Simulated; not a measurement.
## Ligand exchange: C2H5NO + C2H10OSi2 → C2H4O2 + C2H11NSi2

Species: C2H5NO `CC(N)=O`, singlet; C2H10OSi2 `CC[SiH](O)[SiH3]`, singlet; C2H4O2 `CC(=O)O`, singlet; C2H11NSi2 `CC[SiH](N)[SiH3]`, singlet. The partners trade NH2 for OH: C–NH2 and Si–OH bonds give way to C–OH and Si–NH2.

Shapes, held fixed at every level: PBE0-D4/def2-TZVP. Flexible molecules stand in one conformer, not always the lowest. Programs: an electronic-structure code. Electronic energies: no zero-point or thermal term.

| level | kind | ΔE (kJ/mol) | less CCSD(T)/CBS estimate |
| --- | --- | --- | --- |
| HF/def2-TZVPP | Hartree–Fock | +44.0 | +4.3 |
| r2SCAN-D4/def2-TZVPP | meta-GGA | +41.0 | +1.3 |
| B3LYP-D4/def2-TZVPP | global hybrid | +42.5 | +2.8 |
| PBE0-D4/def2-TZVPP | global hybrid | +39.1 | -0.6 |
| MP2/def2-TZVPP | perturbation theory | +39.7 | 0.0 |
| CCSD/def2-TZVPP | coupled cluster or CI | +38.3 | -1.4 |
| CCSD(T)/CBS estimate | coupled cluster or CI | +39.7 | 0.0 |

The highest level, CCSD(T)/CBS estimate, gives ΔE = +39.7 kJ/mol; the levels span +38.3 to +44.0. The column of differences is taken from that level and isn't an error. No measured value is set beside it here. The CBS estimate extrapolates MP2 from def2-TZVPP and def2-QZVPP and adds CCSD(T) − MP2 in the triple-zeta set, cores frozen.

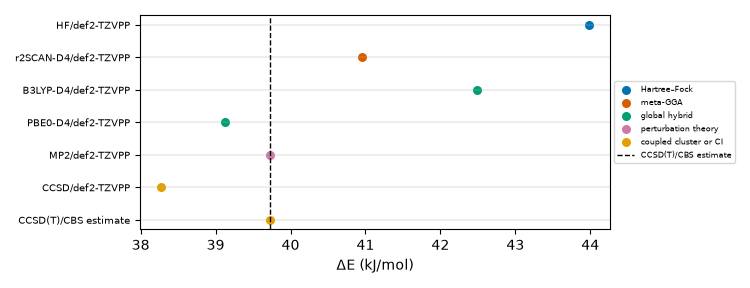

The values of the table, level by level.

Run times: 19 of the runs behind this (inputs of 8 to 16 atoms) took 1.1 to 86 s of wall time each (median 8.5 s), on 2 to 4 threads of AMD EPYC 7R13 or Arm Neoverse V1 (where recorded), plus one NVIDIA H100 GPU for 9 of the runs. Some hosts and some GPUs were shared with other jobs. The program was a development build.
